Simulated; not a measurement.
# Nb2CCl2 MXene monolayer in a perpendicular field

Wanted: the out-of-plane response of the Nb2CCl2 MXene monolayer. A positive field points along +c.

Method: plane-wave DFT, PBE-D3(BJ), built-in PAW.

### Step 1. Set-up

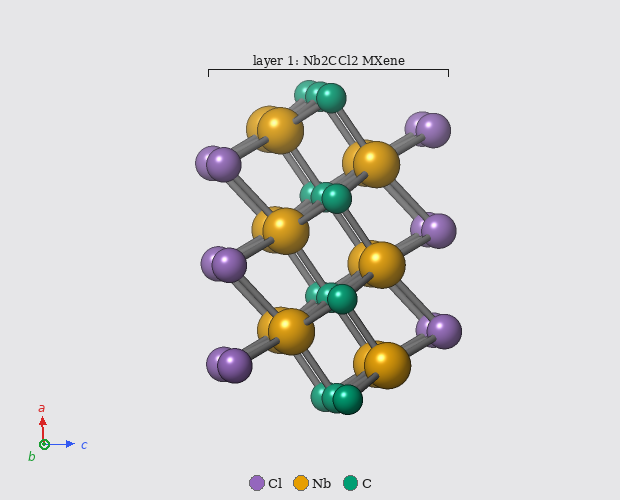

The cell as given, from the side, with the c axis across the page (chlorine purple, niobium orange, carbon teal). 3×2×1 cells are drawn. Some periodic images of atoms are drawn too.

The cell holds 5 atoms: 2 Cl, 2 Nb and 1 C. Its edges and angles: a = 3.151 Å, b = 3.151 Å, c = 42.805 Å, α = 90.0°, β = 90.0°, γ = 120.0°. Vacuum lies along c.

Structure file:

```cif
data_structure
_symmetry_space_group_name_H-M 'P 1'
_symmetry_Int_Tables_number 1
_cell_length_a 3.1506
_cell_length_b 3.1506
_cell_length_c 42.8046
_cell_angle_alpha 90.000
_cell_angle_beta 90.000
_cell_angle_gamma 120.000
_cell_volume 367.96
loop_
_atom_site_label
_atom_site_type_symbol
_atom_site_fract_x
_atom_site_fract_y
_atom_site_fract_z
_atom_site_occupancy
Cl1 Cl 0.33333 0.66667 0.43103 1
Nb2 Nb 0.66667 0.33333 0.47096 1
C3 C 0.00000 0.00000 0.50000 1
Nb4 Nb 0.33333 0.66667 0.52904 1
Cl5 Cl 0.66667 0.33333 0.56897 1
```

### Step 2. Relaxing the slab

The starting cell is a guess, so the in-plane lattice and the atoms are relaxed first, with the slab cut off from its images along the normal.

The input, input.yaml:

```yaml
crystal:
  lattice:
    - [3.150576, 0.0, 0.0]
    - [-1.575288, 2.7284788526, 0.0]
    - [0.0, 0.0, 42.8046325639]
  atoms:
    - { symbol: Cl, position: [0.3333333333, 0.6666666667, 0.431028113] }
    - { symbol: Nb, position: [0.6666666667, 0.3333333333, 0.4709579717] }
    - { symbol: C, position: [0.0, 0.0, 0.5] }
    - { symbol: Nb, position: [0.3333333333, 0.6666666667, 0.5290420283] }
    - { symbol: Cl, position: [0.6666666667, 0.3333333333, 0.568971887] }
  periodic: [true, true, false]
kpoints:
  mp_grid: { grid: [12, 12, 1] }
hamiltonian:
  xc: pbe
  dispersion: d3bj
scf:
  occupations: { method: fermi_dirac, width: 0.05 }
  convergence: { dr2_threshold: 1.0e-09 }
relax:
  f_tol: 0.004
  max_steps: 90
  cell: {}
output:
  write_potential: true
  write_density: true
  volumetric_format: npy
```

The run is started by

```
dft run input.yaml --threads 2 --pin off --max-ram 3072MiB --backend cpu --events-out ev --progress --plain --runs-dir out
```

Numbers of over 12 decimals in the logs are rounded to 6 here.

Output:

```text
Warning: relax.cell: scf.convergence.dr2_threshold = 1e-9 eV is looser than the 1.97661789991e-10 eV advised for a relaxation that steers and ends on the stress (1e-10 eV for each atom of the cell: 5, times the square of relax.cell.stress_2d_tol = 0.05 N/m over 15.9 Å (the atoms' height at the walk's start and 5 Å past either face), 3.144e-2 GPa, over a crystal's default 0.05). What an SCF threshold leaves in a stress goes as its square root, and in the free energy as the threshold itself, and one threshold admits the most on a small cell: [figures from the program's tests cut] Set scf.convergence.dr2_threshold to 1.97661789991e-10 eV or tighter. [rest of the remark cut]
Engine: dft, aarch64-unknown-linux-gnu
Pseudopotentials: kind: paw
Pseudopotential: Cl, paw, valence charge 7, recommended cutoff 420 eV (normal), Cl.paw
Pseudopotential: Nb, paw, valence charge 13, recommended cutoff 420 eV (normal), Nb.paw
Pseudopotential: C, paw, valence charge 4, recommended cutoff 420 eV (normal), C.paw
Functional definition: PBE
  parameter kappa = 0.804
  parameter beta = 0.066725
  exchange = pbe_x(kappa = kappa, mu = beta*pi^2/3)
  correlation = pbe_c(beta = beta)
Crystal: 5 atoms, lattice volume = 367.961 Å³
Basis set: ecut = 420 eV, 7103 PW (Γ), exchange–correlation on 48×48×576 points (8 copies of the dense FFT grid, shifted against one another)
Bands: 27, of which v1, the nominal top of the filled ones, is band 22 counted from 1 (21 counted from 0)
Symmetry: 12 space group operations
Space group: P-3m1 (ITA 164), of the structure as read, at distance tolerance 7.2e-5 Å
k-points: 19 of 144
Non-local potential: Cl, projectors of the file, l = 0: 2, l = 1: 2, l = 2: 2
Non-local potential: Nb, projectors of the file, l = 0: 3, l = 1: 2, l = 2: 2, l = 3: 1
Non-local potential: C, projectors of the file, l = 0: 2, l = 1: 2, l = 2: 1
PAW form: soft (Blöchl's): semilocal exchange-correlation on the pseudo side does not see the compensation charge
PAW one-centre angular grid: Cl, 110 points (default); XC on 64 Gauss nodes
PAW one-centre angular grid: Nb, 590 points (default); XC on 64 Gauss nodes
PAW one-centre angular grid: C, 110 points (default); XC on 64 Gauss nodes
Initial density: superposition of atomic densities (neutral atoms: chi_scale 0, normalization atom), corrected by the library's trained network
Initial wavefunctions: pseudopotential atomic-orbital guess
Functional: x = pbe(κ = 0.804, μ = 0.219515), c = pbe(β = 0.066725)
SCF iter   1: F=—  HF=-11520.517766 eV  |F-HF|=—  |Δ(HF+E_count)|=         —  Δρ=3.98e-3  dr2=4.53e-1  ethr=1.77e-3  ⟨swp⟩=15.6  Hψ=4173  notcnv=0
preconditioner: auto → LDOS  [metal: Δε(μ)=0.116 eV  Ē_g=8.738 eV  σ=0.050 eV  W_gap=0.46  n_scr=26 (ndim 8)  ℏωp=10.2 eV  f_vac=0.776  D(μ)=2.96/eV (n_scr^D=16)  β→1.0]
SCF iter   2: F=—  HF=-11520.457292 eV  |F-HF|=—  |Δ(HF+E_count)|=   6.05e-2  Δρ=2.37e-3  dr2=2.16e-2  ethr=1.03e-3  ⟨swp⟩=3.3  Hψ=1044  notcnv=0  defer=1
SCF iter   3: F=—  HF=-11520.454114 eV  |F-HF|=—  |Δ(HF+E_count)|=   3.18e-3  Δρ=1.01e-3  dr2=1.00e-2  ethr=4.91e-5  ⟨swp⟩=3.9  Hψ=1451  notcnv=0  defer=1
SCF iter   4: F=—  HF=-11520.452704 eV  |F-HF|=—  |Δ(HF+E_count)|=   1.41e-3  Δρ=3.49e-4  dr2=1.65e-3  ethr=2.28e-5  ⟨swp⟩=2.6  Hψ=824  notcnv=0  defer=1
SCF iter   5: F=—  HF=-11520.452523 eV  |F-HF|=—  |Δ(HF+E_count)|=   1.81e-4  Δρ=8.54e-5  dr2=9.76e-5  ethr=3.76e-6  ⟨swp⟩=3.5  Hψ=1060  notcnv=0  defer=1
SCF iter   6: F=—  HF=-11520.452531 eV  |F-HF|=—  |Δ(HF+E_count)|=   7.59e-6  Δρ=2.22e-5  dr2=2.26e-6  ethr=2.22e-7  ⟨swp⟩=3.2  Hψ=1027  notcnv=0  defer=1
SCF iter   7: F=—  HF=-11520.452523 eV  |F-HF|=—  |Δ(HF+E_count)|=   8.15e-6  Δρ=6.63e-6  dr2=9.81e-8  ethr=5.14e-9  ⟨swp⟩=3.6  Hψ=1319  notcnv=0  defer=1
SCF iter   8: F=—  HF=-11520.452523 eV  |F-HF|=—  |Δ(HF+E_count)|=   3.63e-7  Δρ=8.37e-7  dr2=1.82e-9  ethr=2.23e-10  ⟨swp⟩=3.6  Hψ=1336  notcnv=0  defer=1
SCF iter   9: F=-11520.452523 eV  HF=-11520.452523 eV  |F-HF|=4.41e-9  |Δ(HF+E_count)|=   1.85e-8  Δρ=2.28e-7  dr2=1.17e-10  ethr=2.27e-12  ⟨swp⟩=12.7  Hψ=4714  notcnv=0
SCF 1 converged in 9 iterations: F = -11520.452523 eV  dr2 = 1.17e-10
  greatest PAW one-centre occupation: 0.998 electrons in one spin orbital (limit 2), on the Nb atom at site 3 (counted from 0), in its partial waves of l = 0
relax step   1: F+E_penalty+E_count = -11520.45252323 eV  Δ(F+E_penalty+E_count) = +0.000e0 eV  max|allowed force component| = 3.553e0 eV/Å  Δτ_max = 0.0000 Å  P = +9.027 N/m  Ω = 367.961 Å³  fix = [c, alpha, beta]  reactions: c +0.000 N/m  (9 SCF iters, accepted)
Crystal: 5 atoms, lattice volume = 389.887 Å³
Basis set: ecut = 420 eV, 7775 PW (Γ), exchange–correlation on 48×48×576 points (8 copies of the dense FFT grid, shifted against one another)
Initial density: handed on by an earlier stage of this run
Initial wavefunctions: those handed on with the density
iter 1 solved again at ethr=5.76e-4 eV; its pass at ethr=3.10e-3 eV (dr2=2.54e-1 eV) is discarded
SCF iter   1: F=—  HF=-11521.146226 eV  |F-HF|=—  |Δ(HF+E_count)|=         —  Δρ=8.93e-3  dr2=2.57e-1  ethr=5.76e-4  ⟨swp⟩=2.0  Hψ=4746  notcnv=0
preconditioner: auto → LDOS  [insulator: Δε(μ)=0.263 eV  Ē_g=8.794 eV  σ=0.050 eV  W_gap=0.73  n_scr=24 (ndim 8)  ℏωp=10.0 eV  f_vac=0.783  D(μ)=1.41/eV (n_scr^D=10)  ε∞_Penn≈2.3  β→1.0]
SCF iter   2: F=—  HF=-11521.149872 eV  |F-HF|=—  |Δ(HF+E_count)|=   3.65e-3  Δρ=4.23e-3  dr2=1.30e-1  ethr=5.76e-4  ⟨swp⟩=3.9  Hψ=1156  notcnv=0
SCF iter   3: F=—  HF=-11521.122930 eV  |F-HF|=—  |Δ(HF+E_count)|=   2.69e-2  Δρ=1.61e-3  dr2=1.63e-2  ethr=2.95e-4  ⟨swp⟩=3.1  Hψ=1222  notcnv=0
SCF iter   4: F=—  HF=-11521.119575 eV  |F-HF|=—  |Δ(HF+E_count)|=   3.35e-3  Δρ=3.52e-4  dr2=6.54e-4  ethr=3.70e-5  ⟨swp⟩=3.1  Hψ=1093  notcnv=0  defer=1
SCF iter   5: F=—  HF=-11521.119611 eV  |F-HF|=—  |Δ(HF+E_count)|=   3.61e-5  Δρ=1.28e-4  dr2=5.34e-5  ethr=1.49e-6  ⟨swp⟩=3.9  Hψ=1245  notcnv=0  defer=1
SCF iter   6: F=—  HF=-11521.119662 eV  |F-HF|=—  |Δ(HF+E_count)|=   5.09e-5  Δρ=3.93e-5  dr2=4.07e-6  ethr=1.21e-7  ⟨swp⟩=3.4  Hψ=1058  notcnv=0  defer=1
SCF iter   7: F=—  HF=-11521.119650 eV  |F-HF|=—  |Δ(HF+E_count)|=   1.15e-5  Δρ=1.05e-5  dr2=2.85e-7  ethr=9.25e-9  ⟨swp⟩=3.1  Hψ=1096  notcnv=0  defer=1
SCF iter   8: F=—  HF=-11521.119651 eV  |F-HF|=—  |Δ(HF+E_count)|=   9.51e-7  Δρ=2.54e-6  dr2=1.68e-8  ethr=6.47e-10  ⟨swp⟩=3.5  Hψ=1211  notcnv=0  defer=1
SCF iter   9: F=-11521.119651 eV  HF=-11521.119651 eV  |F-HF|=1.68e-8  |Δ(HF+E_count)|=   4.36e-8  Δρ=6.63e-7  dr2=8.83e-10  ethr=2.27e-12  ⟨swp⟩=11.2  Hψ=5306  notcnv=0
[...]
SCF iter   4: F=—  HF=-11521.227062 eV  |F-HF|=—  |Δ(HF+E_count)|=   4.80e-4  Δρ=9.57e-5  dr2=3.66e-5  ethr=9.83e-6  ⟨swp⟩=3.2  Hψ=953  notcnv=0
SCF iter   5: F=—  HF=-11521.227060 eV  |F-HF|=—  |Δ(HF+E_count)|=   1.76e-6  Δρ=5.33e-5  dr2=9.70e-6  ethr=8.32e-8  ⟨swp⟩=3.7  Hψ=1324  notcnv=0
SCF iter   6: F=—  HF=-11521.227052 eV  |F-HF|=—  |Δ(HF+E_count)|=   8.28e-6  Δρ=1.42e-5  dr2=1.19e-6  ethr=2.21e-8  ⟨swp⟩=3.2  Hψ=1151  notcnv=0
SCF iter   7: F=—  HF=-11521.227040 eV  |F-HF|=—  |Δ(HF+E_count)|=   1.18e-5  Δρ=5.30e-6  dr2=7.14e-8  ethr=2.69e-9  ⟨swp⟩=3.5  Hψ=1109  notcnv=0
SCF iter   8: F=—  HF=-11521.227040 eV  |F-HF|=—  |Δ(HF+E_count)|=   1.08e-7  Δρ=1.43e-6  dr2=8.03e-9  ethr=1.62e-10  ⟨swp⟩=3.5  Hψ=1232  notcnv=0
SCF iter   9: F=-11521.227040 eV  HF=-11521.227040 eV  |F-HF|=6.11e-9  |Δ(HF+E_count)|=   2.25e-8  Δρ=3.09e-7  dr2=4.66e-10  ethr=2.27e-12  ⟨swp⟩=13.4  Hψ=4746  notcnv=0
SCF 3 converged in 9 iterations: F = -11521.227040 eV  dr2 = 4.66e-10
relax step   3: F+E_penalty+E_count = -11521.22704011 eV  Δ(F+E_penalty+E_count) = -1.074e-1 eV  max|allowed force component| = 2.495e-1 eV/Å  Δτ_max = 0.0480 Å  P = +0.881 N/m  Ω = 397.200 Å³  energy of the carried Pulay correction = -2.967e-3 eV  fix = [c, alpha, beta]  reactions: c +0.000 N/m  (9 SCF iters, accepted)
[...]
relax step   4: F+E_penalty+E_count = -11521.23205242 eV  Δ(F+E_penalty+E_count) = -5.012e-3 eV  max|allowed force component| = 4.199e-2 eV/Å  Δτ_max = 0.0245 Å  P = +0.100 N/m  Ω = 401.780 Å³  energy of the carried Pulay correction = -3.412e-3 eV  fix = [c, alpha, beta]  reactions: c +0.000 N/m  (8 SCF iters, accepted)
[...]
relax step   5: F+E_penalty+E_count = -11521.23230978 eV  Δ(F+E_penalty+E_count) = -2.574e-4 eV  max|allowed force component| = 5.764e-3 eV/Å  Δτ_max = 0.0057 Å  P = +0.031 N/m  Ω = 401.533 Å³  energy of the carried Pulay correction = -3.388e-3 eV  fix = [c, alpha, beta]  reactions: c +0.000 N/m  (7 SCF iters, accepted)
[...]
relax step   6: F+E_penalty+E_count = -11521.23231089 eV  Δ(F+E_penalty+E_count) = -1.108e-6 eV  max|allowed force component| = 5.857e-4 eV/Å  Δτ_max = 0.0007 Å  P = -0.004 N/m  Ω = 401.571 Å³  energy of the carried Pulay correction = -3.391e-3 eV  fix = [c, alpha, beta]  reactions: c -0.000 N/m  (5 SCF iters, accepted)
[...]
relax step   7: F+E_penalty+E_count = -11521.23754568 eV  Δ(F+E_penalty+E_count) = -5.235e-3 eV  max|allowed force component| = 1.487e-3 eV/Å  Δτ_max = 0.0000 Å  P = +0.072 N/m  Ω = 401.571 Å³  fix = [c, alpha, beta]  reactions: c +0.000 N/m  stress off target by 7.18e-2 N/m on what of the cell is left free  SCF on the basis re-selected at this cell (its energy is not comparable with the rows above)  (6 SCF iters)
[...]
relax step   8: F+E_penalty+E_count = -11521.23753631 eV  Δ(F+E_penalty+E_count) = +9.372e-6 eV  max|allowed force component| = 2.261e-3 eV/Å  Δτ_max = 0.0009 Å  P = -0.000 N/m  Ω = 401.844 Å³  energy of the carried Pulay correction = -2.505e-5 eV  fix = [c, alpha, beta]  reactions: c -0.000 N/m  (5 SCF iters, accepted)
iter 1 solved again at ethr=6.61e-8 eV; its pass at ethr=3.10e-3 eV (dr2=2.91e-5 eV) is discarded
SCF iter   1: F=—  HF=-11521.237583 eV  |F-HF|=—  |Δ(HF+E_count)|=         —  Δρ=9.58e-7  dr2=1.76e-9  ethr=6.61e-8  ⟨swp⟩=6.9  Hψ=6814  notcnv=0
eigensolver tolerance schedule: the retry pair's looser diagonalisation over-reported the residual by 16508.64 of it (diagonalisation noise at 0.54 of the residual, at the tolerance the schedule requests for it); recorded, not acted on — ethr = c·dr2/N_el stays at c = 1.0e-1
preconditioner: auto → LDOS  [insulator: Δε(μ)=0.228 eV  Ē_g=8.586 eV  σ=0.050 eV  W_gap=0.59  n_scr=24 (ndim 8)  ℏωp=9.8 eV  f_vac=0.783  D(μ)=1.23/eV (n_scr^D=10)  ε∞_Penn≈2.3  β→1.0]
SCF iter   2: F=—  HF=-11521.237557 eV  |F-HF|=—  |Δ(HF+E_count)|=   2.54e-5  Δρ=8.45e-7  dr2=3.02e-9  ethr=4.00e-12  ⟨swp⟩=7.1  Hψ=2429  notcnv=0
SCF iter   3: F=-11521.237557 eV  HF=-11521.237557 eV  |F-HF|=9.68e-10  |Δ(HF+E_count)|=   3.47e-9  Δρ=2.81e-7  dr2=1.56e-10  ethr=2.27e-12  ⟨swp⟩=16.1  Hψ=5515  notcnv=0
SCF 9 converged in 3 iterations: F = -11521.237557 eV  dr2 = 1.56e-10
relax step   9: F+E_penalty+E_count = -11521.23755724 eV  Δ(F+E_penalty+E_count) = -2.093e-5 eV  max|allowed force component| = 2.255e-3 eV/Å  Δτ_max = 0.0000 Å  P = +0.000 N/m  Ω = 401.844 Å³  fix = [c, alpha, beta]  reactions: c +0.000 N/m  stress off target by 5.36e-5 N/m on what of the cell is left free  SCF on the basis re-selected at this cell (its energy is not comparable with the rows above)  (3 SCF iters)
basis re-selected at this cell: Δ(F+E_penalty+E_count) = -2.093e-5 eV, ΔP = +0.000 N/m vs the last step (what re-selecting the basis moved, of the pressure what is left beyond the Pulay correction that the steps carried, after the strain that the cell walked since its last selection, with what the two solves' SCF thresholds leave and, on support functions, any second-order correction that the steps lacked; it is no m [...]
SCF converged after 3 iterations
Free energy (F): -11521.237557 eV
Harris-Foulkes:  -11521.237557 eV  (|F-HF|=9.68e-10)
Internal energy: -11521.227636 eV  (E = F + TS)
E sigma→0 (E₀):  -11521.232597 eV
Entropy (-TS):   -0.009921 eV (-1.984 meV/atom)
Fermi energy:    -4.099362 eV
--- Per-component energies (eV) ---
  E_band       = -984.027505
  E_kinetic    = 1204.054643
  E_local      = -161189.337400  (includes V_loc(G=0)·N_el)
  E_nonlocal   = 321.868074
  E_hartree    = 79812.984147
  E_xc         = -615.673955
  E_vxc        = -732.754872  (∫ρ·V_xc dr)
  E_paw        = -7563.556557  (= ΣΔE_a)
  E_vpaw       = -213.825937  (= ΣTr[D̂ρ^β])
  E_aug_tail   = 0.000197  (compensation charges beyond the density's cutoff)
  E_ewald      = 76510.110569
  E_disp       = -1.677355  (pairwise vdW)
  E_smearing   = -0.009921  (= −TS)
  E_closure    = 0.000000  (closes the sum)
  Σ components = -11521.237557   (vs F -11521.237557, Δ=0.00e0)
--- Forces (eV/Å), atoms counted from 1 ---
  atom   1  Cl     0.00000000     0.00000000    -0.00034897
  atom   2  Nb     0.00000000     0.00000000     0.00225496
  atom   3  C      0.00000000     0.00000000     0.00000000
  atom   4  Nb    -0.00000000    -0.00000000    -0.00225496
  atom   5  Cl     0.00000000     0.00000000     0.00034897
  max |Σ_I F_I| component: 9.25e-18 eV/Å
--- 2D stress c σ (N/m, compression-positive) ---
        0.000054       0.000000       0.000000
        0.000000       0.000054       0.000000
        0.000000       0.000000       0.000000
  P = ½ c Tr σ = 0.0001 N/m
--- Band table (eV; the first three rows and the last of 19) ---
  k-point 0: bands = [... 18 lower, -7.3126, -7.3126, -5.8025, -5.8025, -4.5716, -3.1674, -3.1674, -2.6356, ... 1 higher]
  k-point 1: bands = [... 18 lower, -7.7546, -7.4717, -5.8904, -5.6207, -4.5419, -3.3728, -3.1452, -2.6573, ... 1 higher]
  k-point 2: bands = [... 18 lower, -8.3482, -7.7520, -6.2720, -5.1957, -4.4566, -3.5447, -3.0655, -2.5827, ... 1 higher]
  k-point 18: bands = [... 18 lower, -8.9368, -8.2080, -4.9939, -4.6600, -4.6600, -2.4580, -2.2819, -2.2819, ... 1 higher]
  the weakly bound empty levels are not read free of the cell's end (no_gap_told)
--- Relaxed structure (7 steps of the walk, 7 accepted, 2 SCFs on fresh bases) ---
  F+E_penalty+E_count = -11521.23755724 eV   max|allowed force component| = 2.255e-3 eV/Å   (the final SCF, on the basis selected at the relaxed cell)
  cell:  # Å, volume = 401.8442 Å³
    - [3.292442, 0.0, 0]
    - [-1.646221, 2.851339, 0]
    - [0, 0, 42.8046325639]
  atoms:
    - { symbol: Cl, position: [0.333333, 0.666667, 0.432712] }
    - { symbol: Nb, position: [0.666667, 0.333333, 0.474719] }
    - { symbol: C, position: [0, 0, 0.500000] }
    - { symbol: Nb, position: [0.333333, 0.666667, 0.525281] }
    - { symbol: Cl, position: [0.666667, 0.333333, 0.567288] }
```

The job ended after 56 s (2 threads of Arm Neoverse V2, shared host; peak memory 0.68 GiB).

Relaxation path:

```csv
step,energy less that of the first step (eV),largest force component (eV/Å),volume (Å³)
1,0.0000,3.5535,367.96
2,-0.6671,1.7863,389.89
3,-0.7745,0.2495,397.20
4,-0.7795,0.0420,401.78
5,-0.7798,0.0058,401.53
6,-0.7798,0.0006,401.57
7*,-0.7850,0.0015,401.57
8,-0.7850,0.0023,401.84
9*,-0.7850,0.0023,401.84
```

Relaxation steps marked * repeat the geometry before them on a plane-wave basis chosen anew for their cell, so energy and pressure can jump there.

The run keeps the 12 symmetry operations that it works with, so distortions that break them were not tested.

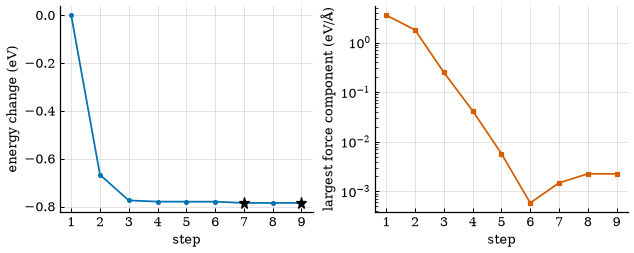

Energy and largest force along the relaxation. Stars mark steps on a basis chosen anew.

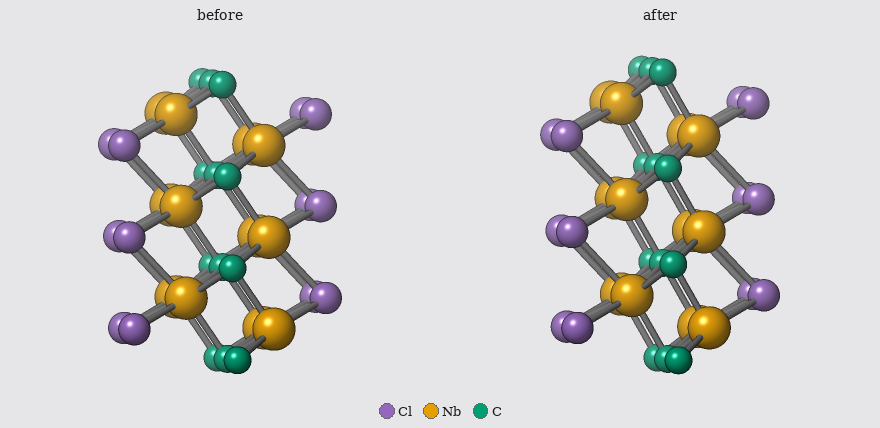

The structure before and after the relaxation, drawn at the same scale.

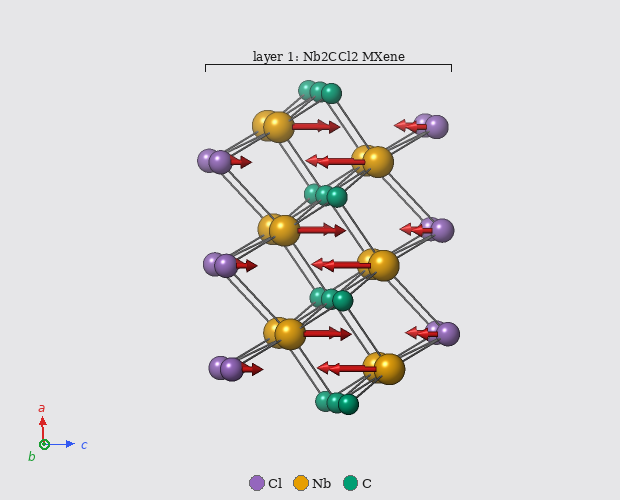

Displacements in the relaxation, exaggerated, measured against the changing cell; the longest in the cell stands for 0.16 Å. 3×2×1 cells are drawn. Some periodic images of atoms are drawn too.

```csv
cell as run,before,after,change
a (Å),3.151,3.292,+4.5 %
b (Å),3.151,3.292,+4.5 %
```

The atoms that moved most (Å, along periodic axes as changes of fractional coordinates times the final cell, across vacuum about the mean position):

```csv
atom,dx,dy,dz,length
Nb4,0.000,0.000,-0.161,0.161
Nb2,0.000,0.000,0.161,0.161
Cl1,0.000,0.000,0.072,0.072
Cl5,0.000,0.000,-0.072,0.072
```

The relaxed structure:

```xyz
5
Lattice="3.2924 0.0000 0.0000 -1.6462 2.8513 0.0000 0.0000 0.0000 42.8046" Properties=species:S:1:pos:R:3
Cl    0.0000    1.9009   18.5221
Nb    1.6462    0.9504   20.3202
C     0.0000    0.0000   21.4023
Nb    0.0000    1.9009   22.4845
Cl    1.6462    0.9504   24.2825
```

This step gave:

| Item | Value |
| --- | --- |
| energy at zero smearing | -11521.2326 eV |

The lattice constant a goes from 3.151 to 3.292 Å.

[end of part 1 of 2]

[Logs are printed without paths, hosts, clocks, repeated set-up lines and the standing remarks that a program may print on its own settings, such as how far it seeks lower states.]

[Hosts, paths, dates, database ids (printed as entryN), source tags and the programs' standing remarks are cut or masked in the printed files.]

[Maps of the electrostatic potential energy from the program leave out the sawtooth potential of an applied field or a dipole correction, so their vacuum need not be flat; planar profiles and work functions include it.]
